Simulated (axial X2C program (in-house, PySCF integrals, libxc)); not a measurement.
# Relativistic diatomic calculation, with input and output: TcSi⁻

System: TcSi⁻, single determinant with M_S = 1 and |Λ| = 0.
Method: BLYP, spin-free X2C-1e, Tc dyall-acv3z, Si dyall-av3z (cores contracted) (axial X2C program (in-house, PySCF integrals, libxc)).

### Input file
```
{"zs": [43, 14], "q": -1, "bas": ["dyall-acv3z", "dyall-av3z"], "levels": ["PBE0", "HF", "BLYP"], "cc": true, "r0": 2.44, "thr": -2.0, "nmax": 90, "npts": 10, "nst": 2, "ntry": 6}
```

The line is the task of a batch: nuclear charges, charge, bases, the levels to run, a first guess of the distance and further settings. This report covers BLYP without spin-orbit coupling. The log is that of the reference distance 2.207 Å.

Hardware: 1 thread of Arm Neoverse V1, 24 GiB of memory available, shared host.

The run was one of a batch that the task file lists, launched with:
```bash
python <driver script> task.json out
```

### Log
```
spin-free X2C-1e  BLYP
basis functions 221  fitting functions 1066  grid points 5083
iter        total energy     max residual
   1      -4575.658478250     1.48e-01
   2      -4575.670595672     8.17e-03
   3      -4575.671668848     2.16e-02
   4      -4575.672708084     2.49e-02
   5      -4575.673681247     4.97e-03
   6      -4575.673864840     1.54e-03
   7      -4575.673880227     3.78e-04
   8      -4575.673884373     2.88e-04
   9      -4575.673886660     1.44e-04
  10      -4575.673887388     7.95e-05
  11      -4575.673887724     5.59e-05
  12      -4575.673887870     3.27e-05
  13      -4575.673887927     1.84e-05
  14      -4575.673887941     7.50e-06
  15      -4575.673887944     3.87e-06
converged
one-electron -6609.95277752  Coulomb 2040.88844189  exact exchange 0.00000000  xc functional -150.95240731  nuclear repulsion 144.34285499
```

### The points of the curve

| R (Å) | E (hartree) | dipole (D; origin at the first atom, positive when the second is positive) | highest filled (eV) | lowest empty (eV) |
| --- | --- | --- | --- | --- |
| 2.075 | −4575.670586 | −2.86 | 0.98 | 1.56 |
| 2.141 | −4575.673865 | −3.13 | 0.97 | 1.55 |
| 2.207 | −4575.673888 | −3.39 | 0.97 | 1.54 |
| 2.284 | −4575.670995 | −3.70 | 0.97 | 1.53 |
| 2.361 | −4575.666033 | −4.02 | 0.96 | 1.52 |

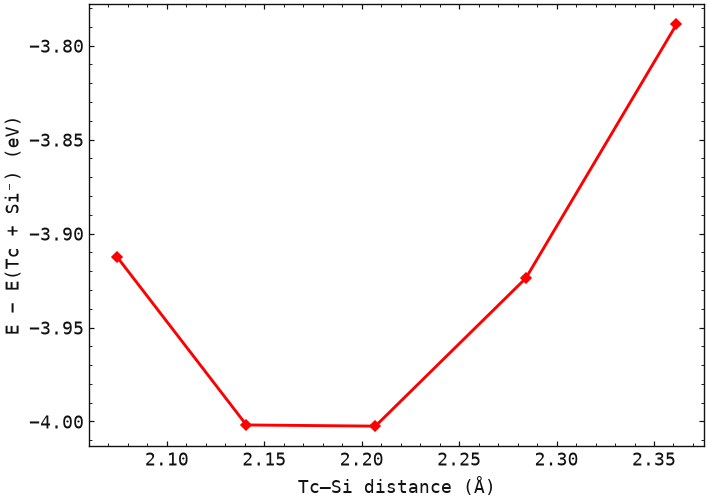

**Figure 1.** Energy at 5 bond lengths, for one set of occupations held fixed; the line joins the points. A polynomial of degree 3 through 5 points gives rₑ = 2.173 Å, ωₑ = 462.3 cm⁻¹ and Bₑ = 0.1637 cm⁻¹. The minimum lies 4.01 eV below Tc + Si⁻, each computed as one determinant at the same level.

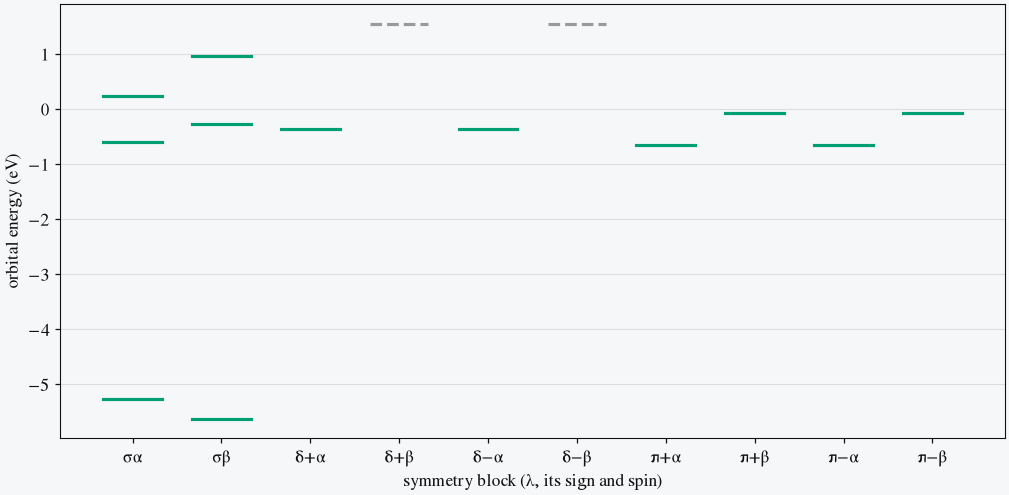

**Figure 2.** Orbital energies near the frontier at 2.21 Å, filled (solid) and empty (dashed); a label such as π−α means λ = −1 and α spin. The highest filled orbital (σβ; 46 % Tc s, 31 % Tc d) lies at 0.97 eV, the lowest empty one (δ+β; 96 % Tc d) at 1.54 eV. A filled level above zero is held only by the finite basis .

### Results in brief

| quantity | value |
| --- | --- |
| outcome | converged; a filled level lies above zero |
| bond length rₑ | 2.173 Å |
| ωₑ | 462.3 cm⁻¹ |
| energy at the minimum | −4575.67422 hartree |
| depth below the fragments | 4.01 eV |
| largest ⟨S²⟩ along the curve | 2.53 |
| wall time | 9.8 s |
| peak memory | 0.76 GiB |

### Notes

The highest filled level (BLYP, up to 0.98 eV) lies above zero. That is common for anions, where the functional's self-interaction leaves the outer electrons unbound; only the finite basis holds them, so such levels depend on it. ⟨S²⟩ reaches 2.53 where a pure state of this multiplicity has 2.00, so the determinant is spin-contaminated. To bear in mind: 5 of the 10 points asked for were kept.
